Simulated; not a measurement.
# States of Sn on Al(100)

Sn on a (100) slab of Al, 5 metal layers, one Sn atom per 2 × 2 cell, on a bridge between two metal atoms. Computed with PBE (a plane-wave cutoff of 420 eV and 8 × 8 × 1 k-points). Curves are smoothed (Gaussian, σ = 0.15 eV).

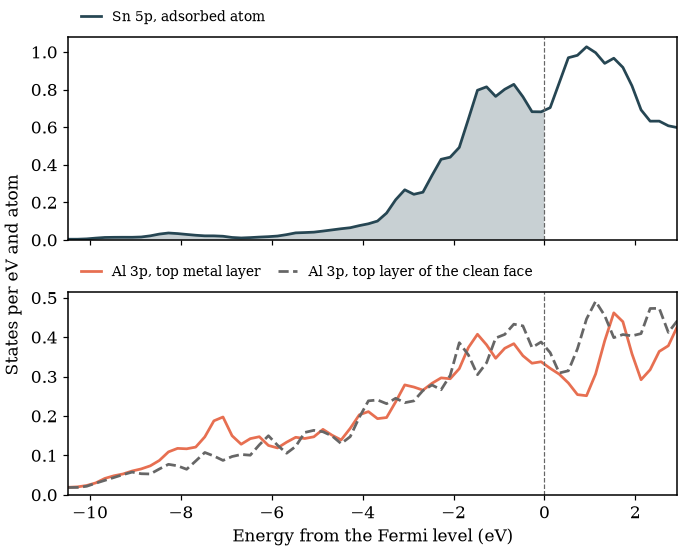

The filled Sn 5p states hold 2.1 electrons. The work function is 4.22 eV, against 4.27 eV for the clean face.

The run has no spin–orbit coupling, which matters for Sn.

Measured cost of the runs behind these results (PBE, cutoff 420 eV), all on 4 threads of Arm Neoverse V1, shared host:

| run | formula | atoms | k-mesh | wall time |
| --- | --- | --- | --- | --- |
| relaxation of atoms and DOS | Al | 5 | 14×14×1 | 6.7 s |
| SCF, states at listed k-points, fields at the nuclei and DOS | Al20Sn | 21 | 8×8×1 | 2.2 min |
